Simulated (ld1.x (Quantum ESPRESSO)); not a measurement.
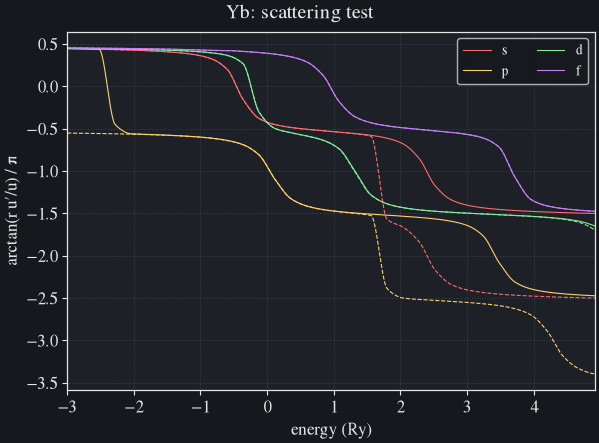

Figure 1. Unwrapped phase arctan(r u′/u) in units of π against energy, all-electron (solid) and pseudo (dashed); the pseudo phase is matched to the all-electron one at the reference energy. Here u = r R(r). A near-vertical step is a level narrower than the spacing of the points behind the curves.

- Range over which the phases agree within 0.05 rad: s: up to about 1.6 Ry; p: between about -2.2 and 1.5 Ry; d: up to about 4.7 Ry; f: over the whole range drawn.
- Ghost states: Going away from the reference energies, the phases part by more than π/2 in: s at about 1.7 Ry (above its reference energy, pseudo phase lower); p at about 1.7 Ry (above its reference energy, pseudo phase lower); p at about -2.4 Ry (below its reference energy, pseudo phase lower, at the 5p core level, which only the all-electron atom has). Such a step is either a state that only one of the two atoms has or an ordinary level shifted in energy. The separate test gives: ghost state below the valence levels: p at -109.7 eV (s, d not tested). The bound ghosts lie below the range of the plot. The potential isn't sound: its overlap operator has a negative eigenvalue, -0.39.

**Run report: Yb, pseudopotential generation (part 1 of 2)**

System: ytterbium (Yb, Z = 70), core [Xe], reference valence 4f13 5d1 6s2 6p0, valence charge 16.
Method: PAW potential, PBEsol, scalar-relativistic, made with ld1.x (Quantum ESPRESSO) 7.5.

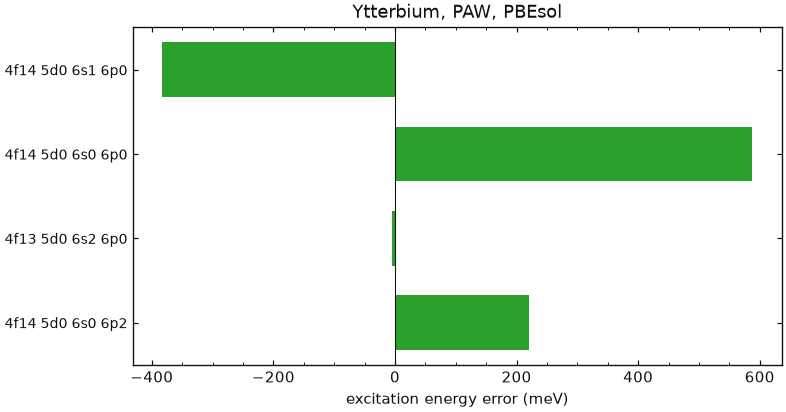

Figure 2. Errors, all-electron minus pseudo, of the energies of valence configurations relative to the unpolarised reference 4f13 5d1 6s2 6p0. Not all tests gave a result: 3 of 7 tests not solved.

- Worst configuration: 4f14 5d0 6s0 6p0 (charge +2): the error is +587 meV on an all-electron energy of +13.61 eV relative to the reference, or 4.3 %.
- Errors in meV: 4f14 5d0 6s1 6p0: -382; 4f14 5d0 6s0 6p0: +587; 4f13 5d0 6s2 6p0: -4.5; 4f14 5d0 6s0 6p2: +220.
- Configurations within 10 meV and within 50 meV: 1 and 1 of 4. The potential isn't sound: its ghost test gives ghost state below the valence levels: p at -109.7 eV (s, d not tested); its overlap operator has a negative eigenvalue, -0.39.

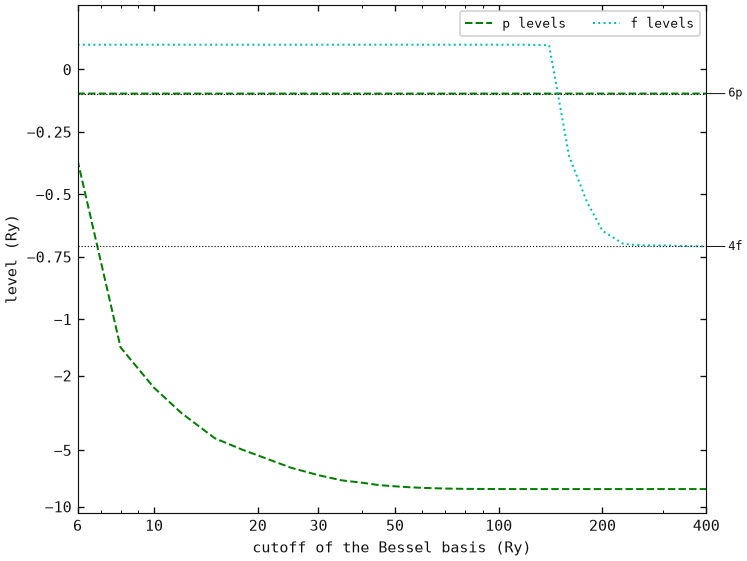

Figure 3. The pseudo-atom Hamiltonian at the reference potential is diagonalised in spherical Bessel functions (20 bohr box) up to the cutoff. Curves: the lowest levels of each channel that holds a bound state. Dotted lines: the all-electron valence levels.

- Ghost states: ghost state below the valence levels: p at -109.7 eV (s, d not tested). A ghost is a state of the pseudo-atom that lies below a valence level of its channel, or is bound in a channel without one, and matches no all-electron valence level; bound levels above the valence ones can be real empty states. In Ry: p -8.06.
- All-electron valence levels: 6p: -0.10 Ry; 4f: -0.71 Ry.
- Onset of the ghost: the lowest p curve lies clearly below the lowest valence level of its channel already at the lowest cutoff, 6 Ry, and ends at -8.06 Ry.

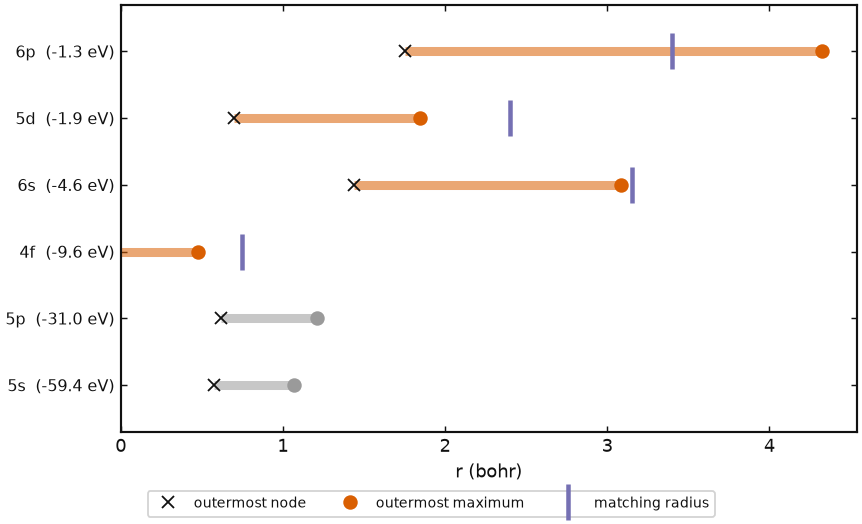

Figure 4. Outer shells of the all-electron reference atom: each bar runs from the outermost node (or the nucleus) to the outermost maximum of u(r); the tick is the radius chosen for the pseudo-wave. Shells without a tick have no pseudo-wave of their own. Levels, nodes and maxima are from ld1.x, scalar-relativistic.

- Radii against the shells: 4f: 0.75 bohr, outside the maximum; 6s: 3.15 bohr, outside the maximum; 5d: 2.40 bohr, outside the maximum; 6p: 3.40 bohr, between node and maximum.

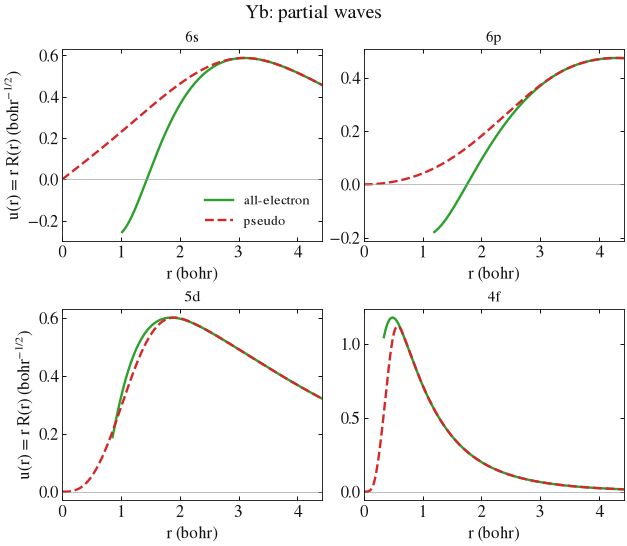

Figure 5. Partial waves u(r) = r R(r), all-electron (solid) and pseudo (dashed). The innermost oscillations of some all-electron curves aren't drawn. Reference configuration 4f13 5d1 6s2 6p0.

- Matching radii: 6s at 3.15 bohr; 6p at 3.40 bohr; 5d at 2.40 bohr; 4f at 0.75 bohr. The curves merge smoothly, so the plot gives these only roughly.
- Nodes of the pseudo-waves: 6s has no node; 6p has no node; 5d has no node; 4f has no node.

These pictures come from the run below.

## Input
```
 &input
   title='Yb', zed=70., rel=1, dft='PBESOL', iswitch=3,
   config='[Xe] 4f13 5d1 6s2 6p0',
   nld=4, rlderiv=3.70, eminld=-3.0, emaxld=5.0, deld=0.02
 /
 &inputp
   pseudotype=3, lpaw=.true., tm=.true., lloc=-1, rcloc=1.15,
   nlcc=.true., new_core_ps=.true., rcore=0.55,
   which_augfun='GAUSS', rmatch_augfun=0.50,
   file_pseudopw='Yb.UPF', file_wfcaegen='ae.wfc', file_wfcncgen='nc.wfc', file_beta='beta', file_chi='chi', file_wfcusgen='us.wfc'
 /
8
6S  1  0   2.00   0.00  2.40  3.15  0.0
6S  1  0   0.00   3.00  2.40  3.15  0.0
6P  2  1   0.00   0.00  2.65  3.40  0.0
6P  2  1   0.00   0.40  2.65  3.40  0.0
5D  3  2   1.00   0.00  1.75  2.40  0.0
5D  3  2   0.00   2.80  1.75  2.40  0.0
4F  4  3  13.00   0.00  0.65  0.75  0.0
4F  4  3   0.00   3.65  0.65  0.75  0.0
 &test
   configts(1)='4f13 5d1 6s2 6p0'
 /
```

## Input of the test run
```
 &input
   title='Yb', zed=70., rel=1, dft='PBESOL', iswitch=2,
   config='[Xe] 4f13 5d1 6s2 6p0'
 /
 &test
   file_pseudo='Yb.UPF', nconf=8,
   configts(1)='4f13 5d1 6s2 6p0',
   configts(2)='4f14 5d0 6s2 6p0',
   configts(3)='4f14 5d0 6s1 6p0',
   configts(4)='4f14 5d0 6s0 6p0',
   configts(5)='4f13 5d0 6s2 6p0',
   configts(6)='4f14 5d0 6s1.5 6p0',
   configts(7)='4f14 5d0.5 6s1.5 6p0',
   configts(8)='4f14 5d0 6s0 6p2'
 /
```

Launched with:
```bash
ld1.x < Yb.in > Yb.out
```

## The program's output
```
     Program LD1 v.7.5
     --------------------------- All-electron run ----------------------------

     Yb
     scalar relativistic calculation

     atomic number is 70.00
     dft =PBESOL   lsd =0 sic =0 latt =0  beta=0.20 tr2=1.0E-14
     Exchange-correlation= PBESOL
                           (   1   4  10   8   0   0   0)
     mesh =1269 r(mesh) =  99.63413 a.u. xmin = -7.00 dx = 0.01250
     1 Ry =  13.60569312 eV, c = 137.03599908

     n l     nl                  e(Ry)          e(Ha)          e(eV)
     1 0     1S 1( 2.00)     -4500.2460     -2250.1230    -61228.9657
     2 0     2S 1( 2.00)      -762.9264      -381.4632    -10380.1422
     2 1     2P 1( 6.00)      -672.4887      -336.2443     -9149.6746
     3 0     3S 1( 2.00)      -172.4145       -86.2073     -2345.8190
     3 1     3P 1( 6.00)      -145.1591       -72.5796     -1974.9907
     4 0     4S 1( 2.00)       -34.3549       -17.1774      -467.4219
     4 1     4P 1( 6.00)       -25.3995       -12.6998      -345.5780
     3 2     3D 1(10.00)      -111.9728       -55.9864     -1523.4676
     5 0     5S 1( 2.00)        -4.3634        -2.1817       -59.3672
     5 1     5P 1( 6.00)        -2.2813        -1.1406       -31.0380
     4 2     4D 1(10.00)       -13.6168        -6.8084      -185.2666
     4 3     4F 1(13.00)        -0.7087        -0.3543        -9.6417
     5 2     5D 1( 1.00)        -0.1382        -0.0691        -1.8798
     6 0     6S 1( 2.00)        -0.3375        -0.1687        -4.5913
     6 1     6P 1( 0.00)        -0.0967        -0.0483        -1.3156

     final scf error:  6.4E-15 reached in  41 iterations

     Etot =  -28110.504246 Ry,  -14055.252123 Ha, -382462.894309 eV

     Ekin =   30636.222185 Ry,   15318.111093 Ha,  416827.037500 eV
     Encl =  -69177.177755 Ry,  -34588.588877 Ha, -941203.451643 eV
     Eh   =   11006.453963 Ry,    5503.226982 Ha,  149750.434994 eV
     Exc  =    -576.002640 Ry,    -288.001320 Ha,   -7836.915159 eV

     normalization and overlap integrals

     s(1S/1S) =  1.000000  <r> =   0.0197  <r2> =    0.0005  r(max) =   0.0123
     s(2S/2S) =  1.000000  <r> =   0.0834  <r2> =    0.0082  r(max) =   0.0708
     s(2P/2P) =  1.000000  <r> =   0.0742  <r2> =    0.0067  r(max) =   0.0572
     s(3S/3S) =  1.000000  <r> =   0.2168  <r2> =    0.0537  r(max) =   0.1997
     s(3P/3P) =  1.000000  <r> =   0.2163  <r2> =    0.0542  r(max) =   0.1972
     s(4S/4S) =  1.000000  <r> =   0.4876  <r2> =    0.2685  r(max) =   0.4557
     s(4P/4P) =  1.000000  <r> =   0.5178  <r2> =    0.3051  r(max) =   0.4790
     s(3D/3D) =  1.000000  <r> =   0.1961  <r2> =    0.0451  r(max) =   0.1595
     s(5S/5S) =  1.000000  <r> =   1.1917  <r2> =    1.6000  r(max) =   1.0661
     s(5P/5P) =  1.000000  <r> =   1.4159  <r2> =    2.2855  r(max) =   1.2080
     s(4D/4D) =  1.000000  <r> =   0.5586  <r2> =    0.3623  r(max) =   0.4912
     s(4F/4F) =  1.000000  <r> =   0.7409  <r2> =    0.7313  r(max) =   0.4790
     s(5D/5D) =  1.000000  <r> =   2.8871  <r2> =   10.6345  r(max) =   1.8478
     s(6S/6S) =  1.000000  <r> =   3.6768  <r2> =   15.4103  r(max) =   3.0849
     s(6P/6P) =  1.000000  <r> =   5.3645  <r2> =   33.5120  r(max) =   4.3232

     ------------------------ End of All-electron run ------------------------

     --------------------- Generating PAW atomic setup --------------------

      Generating local potential from pseudized AE potential:
      Matching radius rcloc =   1.1500

      Local pseudo, rcloc= 1.164 Estimated cut-off energy=    18.37 Ry

      Computing core charge for nlcc:

       r > 0.56 : true rho core
      Core charge pseudized with two Bessel functions
      Integrated core pseudo-charge :  33.76
      Wfc-us  6S rcutus= 3.163  Estimated cut-off energy=     4.47 Ry
      Wfc-us  6S rcutus= 3.163  Estimated cut-off energy=    10.92 Ry
      Wfc-us  6P rcutus= 3.409  Estimated cut-off energy=     6.12 Ry
      Wfc-us  6P rcutus= 3.409  Estimated cut-off energy=     6.76 Ry
      Wfc-us  5D rcutus= 2.402  Estimated cut-off energy=    19.55 Ry
      Wfc-us  5D rcutus= 2.402  Estimated cut-off energy=    36.64 Ry
      Wfc-us  4F rcutus= 0.742  Estimated cut-off energy=   283.26 Ry
      Wfc-us  4F rcutus= 0.742  Estimated cut-off energy=   309.77 Ry

     Required augmentation: GAUSS   radius:    0.500000
     Message from routine us2paw:
     GAUSS augmentation functions are ususally harder than BESSEL; use BESSEL instead unless you have discontinuity in local potential

     Estimated PAW energy = -771.396880 Ryd

     The PAW screened D coefficients
     0.99725     0.31415     0.00000     0.00000     0.00000     0.00000
     0.00000     0.00000
     0.31415     0.62456     0.00000     0.00000     0.00000     0.00000
     0.00000     0.00000
     0.00000     0.00000     0.10494     0.16012     0.00000     0.00000
     0.00000     0.00000
     0.00000     0.00000     0.16012     0.24418     0.00000     0.00000
     0.00000     0.00000
     0.00000     0.00000     0.00000     0.00000     0.18369     0.68322
     0.00000     0.00000
     0.00000     0.00000     0.00000     0.00000     0.68322     0.78976
     0.00000     0.00000
     0.00000     0.00000     0.00000     0.00000     0.00000     0.00000
   -12.33376    -7.67754
     0.00000     0.00000     0.00000     0.00000     0.00000     0.00000
    -7.67754    -4.77430

     The PAW descreened D coefficients (US)
    -6.05611    -1.89660     0.00000     0.00000     0.00000     0.00000
     0.00000     0.00000
    -1.89660     2.32587     0.00000     0.00000     0.00000     0.00000
     0.00000     0.00000
     0.00000     0.00000    -0.25558    -0.67717     0.00000     0.00000
     0.00000     0.00000
     0.00000     0.00000    -0.67717    -1.37299     0.00000     0.00000
     0.00000     0.00000
     0.00000     0.00000     0.00000     0.00000     2.31687    -4.38293
     0.00000     0.00000
     0.00000     0.00000     0.00000     0.00000    -4.38293   -17.27271
     0.00000     0.00000
     0.00000     0.00000     0.00000     0.00000     0.00000     0.00000
    -3.42217    -0.95266
     0.00000     0.00000     0.00000     0.00000     0.00000     0.00000
    -0.95266     0.14869

     ------------------- End of pseudopotential generation -------------------

     --------------------------- All-electron run ----------------------------

     Yb
     scalar relativistic calculation

     atomic number is 70.00
     dft = SLA  PW   PSX  PSC   lsd =0 sic =0 latt =0  beta=0.20 tr2=1.0E-14
     Exchange-correlation=  SLA  PW   PSX  PSC
                           (   1   4  10   8   0   0   0)
     mesh =1269 r(mesh) =  99.63413 a.u. xmin = -7.00 dx = 0.01250
     1 Ry =  13.60569312 eV, c = 137.03599908

     n l     nl                  e(Ry)          e(Ha)          e(eV)
     1 0     1S 1( 2.00)     -4500.2460     -2250.1230    -61228.9657
     2 0     2S 1( 2.00)      -762.9264      -381.4632    -10380.1422
     2 1     2P 1( 6.00)      -672.4887      -336.2443     -9149.6746
     3 0     3S 1( 2.00)      -172.4145       -86.2073     -2345.8190
     3 1     3P 1( 6.00)      -145.1591       -72.5796     -1974.9907
     4 0     4S 1( 2.00)       -34.3549       -17.1774      -467.4219
     4 1     4P 1( 6.00)       -25.3995       -12.6998      -345.5780
     3 2     3D 1(10.00)      -111.9728       -55.9864     -1523.4676
     5 0     5S 1( 2.00)        -4.3634        -2.1817       -59.3672
     5 1     5P 1( 6.00)        -2.2813        -1.1406       -31.0380
     4 2     4D 1(10.00)       -13.6168        -6.8084      -185.2666
     4 3     4F 1(13.00)        -0.7087        -0.3543        -9.6417
     5 2     5D 1( 1.00)        -0.1382        -0.0691        -1.8798
     6 0     6S 1( 2.00)        -0.3375        -0.1687        -4.5913
     6 1     6P 1( 0.00)        -0.0967        -0.0483        -1.3156

     final scf error:  6.4E-15 reached in  41 iterations

     Etot =  -28110.504246 Ry,  -14055.252123 Ha, -382462.894309 eV

     Ekin =   30636.222185 Ry,   15318.111093 Ha,  416827.037500 eV
     Encl =  -69177.177755 Ry,  -34588.588877 Ha, -941203.451643 eV
     Eh   =   11006.453963 Ry,    5503.226982 Ha,  149750.434994 eV
     Exc  =    -576.002640 Ry,    -288.001320 Ha,   -7836.915159 eV

     normalization and overlap integrals

     s(1S/1S) =  1.000000  <r> =   0.0197  <r2> =    0.0005  r(max) =   0.0123
     s(2S/2S) =  1.000000  <r> =   0.0834  <r2> =    0.0082  r(max) =   0.0708
     s(2P/2P) =  1.000000  <r> =   0.0742  <r2> =    0.0067  r(max) =   0.0572
     s(3S/3S) =  1.000000  <r> =   0.2168  <r2> =    0.0537  r(max) =   0.1997
     s(3P/3P) =  1.000000  <r> =   0.2163  <r2> =    0.0542  r(max) =   0.1972
     s(4S/4S) =  1.000000  <r> =   0.4876  <r2> =    0.2685  r(max) =   0.4557
     s(4P/4P) =  1.000000  <r> =   0.5178  <r2> =    0.3051  r(max) =   0.4790
     s(3D/3D) =  1.000000  <r> =   0.1961  <r2> =    0.0451  r(max) =   0.1595
     s(5S/5S) =  1.000000  <r> =   1.1917  <r2> =    1.6000  r(max) =   1.0661
     s(5P/5P) =  1.000000  <r> =   1.4159  <r2> =    2.2855  r(max) =   1.2080
     s(4D/4D) =  1.000000  <r> =   0.5586  <r2> =    0.3623  r(max) =   0.4912
     s(4F/4F) =  1.000000  <r> =   0.7409  <r2> =    0.7313  r(max) =   0.4790
     s(5D/5D) =  1.000000  <r> =   2.8871  <r2> =   10.6345  r(max) =   1.8478
     s(6S/6S) =  1.000000  <r> =   3.6768  <r2> =   15.4103  r(max) =   3.0849
     s(6P/6P) =  1.000000  <r> =   5.3645  <r2> =   33.5120  r(max) =   4.3232

     ------------------------ End of All-electron run ------------------------

     Computing logarithmic derivative in   3.69793
     Computing logarithmic derivative in   3.69793
     Computing the partial wave expansion
     R is outside the sphere for l=    0 j= 0.00
     R is outside the sphere for l=    0 j= 0.00
     R is outside the sphere for l=    1 j= 0.00
     R is outside the sphere for l=    1 j= 0.00
     R is outside the sphere for l=    2 j= 0.00
     R is outside the sphere for l=    2 j= 0.00
     R is outside the sphere for l=    3 j= 0.00
     R is outside the sphere for l=    3 j= 0.00

     ---------------------- Testing the pseudopotential ----------------------

     Yb
     scalar relativistic calculation

     atomic number is 70.00   valence charge is 16.00
     dft = SLA  PW   PSX  PSC   lsd =0 sic =0 latt =0  beta=0.20 tr2=1.0E-14
     mesh =1269 r(mesh) =  99.63413 xmin = -7.00 dx = 0.01250

     n l     nl             e AE (Ry)        e PS (Ry)    De AE-PS (Ry)
     4 3     4F   1(13.00)       -0.70865       -0.70867        0.00002
     3 2     5D   1( 1.00)       -0.13816       -0.13817        0.00000
     1 0     6S   1( 2.00)       -0.33745       -0.33746        0.00000
     2 1     6P   1( 0.00)       -0.09670       -0.09670        0.00000

     eps = 4.3E-15  iter =  6

     Etot =  -28110.504246 Ry,  -14055.252123 Ha, -382462.894309 eV
     Etotps =  -771.396878 Ry,    -385.698439 Ha,  -10495.389192 eV

     Ekin =     725.912968 Ry,     362.956484 Ha,    9876.549081 eV
     Encl =   -1166.437213 Ry,    -583.218607 Ha,  -15870.186770 eV
     Ehrt =     245.129978 Ry,     122.564989 Ha,    3335.163249 eV
     Ecxc =    -576.002610 Ry,    -288.001305 Ha,   -7836.914752 eV
     (Ecc =    -118.451801 Ry,     -59.225901 Ha,   -1611.618855 eV)

     ---------------------- End of pseudopotential test ----------------------
```

## Output of the test run (extracts)
```
     ---------------------- Testing the pseudopotential ----------------------

     Yb
     scalar relativistic calculation

     atomic number is 70.00   valence charge is 16.00
     dft =SLA  PW   PSX  PSC   lsd =0 sic =0 latt =0  beta=0.20 tr2=1.0E-14
     mesh =1269 r(mesh) =  99.63413 xmin = -7.00 dx = 0.01250

     n l     nl             e AE (Ry)        e PS (Ry)    De AE-PS (Ry)
     4 3     4F   1(13.00)       -0.70865       -0.70867        0.00002
     3 2     5D   1( 1.00)       -0.13816       -0.13817        0.00000
     1 0     6S   1( 2.00)       -0.33745       -0.33746        0.00000
     2 1     6P   1( 0.00)       -0.09670       -0.09670        0.00000

     eps = 3.7E-15  iter =  6

     Etot =  -28110.504244 Ry,  -14055.252122 Ha, -382462.894282 eV
     Etotps =  -771.396877 Ry,    -385.698439 Ha,  -10495.389191 eV

     Ekin =     725.912968 Ry,     362.956484 Ha,    9876.549082 eV
     Encl =   -1166.437213 Ry,    -583.218607 Ha,  -15870.186770 eV
     Ehrt =     245.129977 Ry,     122.564989 Ha,    3335.163249 eV
     Ecxc =    -576.002610 Ry,    -288.001305 Ha,   -7836.914752 eV
     (Ecc =    -118.451801 Ry,     -59.225901 Ha,   -1611.618855 eV)

     ---------------------- End of pseudopotential test ----------------------
```

(Continued in part 2.) Outcome of the run: generated, but the overlap operator is not positive, so unusable.

The run behind this took 3 s of wall time on one thread (processor not recorded).
